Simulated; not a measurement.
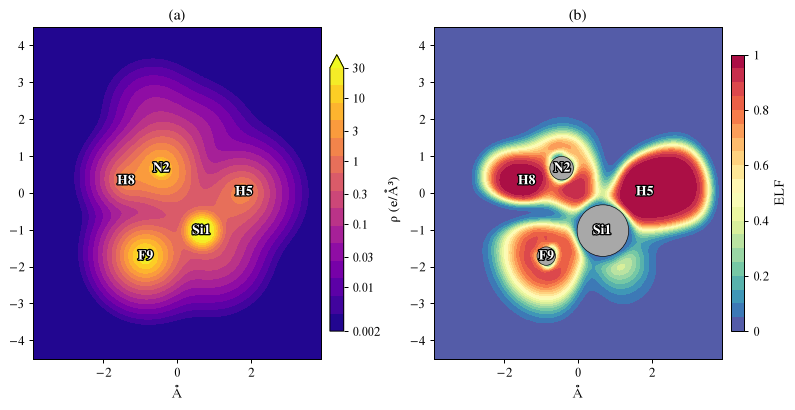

Figure. C$_{2}$H$_{10}$FNSi. (a) electron density; (b) ELF on the plane of atoms N2, Si1 and F9. Grey discs cover the atomic cores in the ELF map.

The product side of a reaction path; geometry: PBE0-D4/def2-TZVP.

Computed with RKS PBE0-D4/def2-TZVPP.

Input file:

```
crystal:
  periodic: [false, false, false]
  atoms:
    - {symbol: Si, position_ang: [-0.339172, 1.613333, 0.182786]}
    - {symbol: N, position_ang: [0.290236, -0.312579, 0.297593]}
    - {symbol: C, position_ang: [-0.849933, -1.217785, 0.451684]}
    - {symbol: C, position_ang: [1.106868, -0.656964, -0.867593]}
    - {symbol: H, position_ang: [-1.023359, 1.046053, -1.073562]}
    - {symbol: H, position_ang: [-1.602015, 2.028180, 0.863363]}
    - {symbol: H, position_ang: [0.483862, 2.626331, -0.542839]}
    - {symbol: H, position_ang: [0.861364, -0.331837, 1.136530]}
    - {symbol: F, position_ang: [0.582206, 1.711886, 1.591150]}
    - {symbol: H, position_ang: [-1.372432, -0.990252, 1.380864]}
    - {symbol: H, position_ang: [-1.530720, -1.054409, -0.385100]}
    - {symbol: H, position_ang: [-0.524152, -2.261268, 0.460551]}
    - {symbol: H, position_ang: [0.516899, -0.467610, -1.765618]}
    - {symbol: H, position_ang: [1.994816, -0.025120, -0.889407]}
    - {symbol: H, position_ang: [1.405732, -1.708159, -0.840504]}
basis:
  gaussian: {orbitals: def2-TZVPP}
hamiltonian: {xc: pbe0, dispersion: d4}
output: {orbitals: {seedname: orbitals}}
```

Run with:

```sh
dft run in.yaml --threads 8 --pin off --events-out ev --progress --plain --max-ram 19148MiB
```

### Interpret the plot.

- The section cuts through Si, N, H and F sites.
- Si–F (1.69 Å): the density is about 0.97 e/Å³ at the midpoint; the ELF peaks at about 0.85 in the valence shell of F, 0.5 Å from its nucleus, and is about 0.55 at the midpoint.
- Si–N (2.03 Å): the density is about 0.63 e/Å³ at the midpoint, with its minimum of 0.49 e/Å³ about 0.8 Å from Si; the ELF peaks at about 0.95 between the atoms; a shared but strongly polarised pair.
- N–H (1.02 Å): ρ is about 3 e/Å³ halfway; the ELF climbs to about 1 towards the hydrogen, as it does in any bond to H; an ordinary covalent bond to hydrogen.
- The ELF also peaks beside F9, away from the bonds: lone-pair regions.

Run time: the PBE0-D4/def2-TZVPP run behind this (15 atoms in its input) took 2 s of wall time on 8 threads of AMD EPYC 7B13. The host was shared, so the time is rough. The program was a development build.
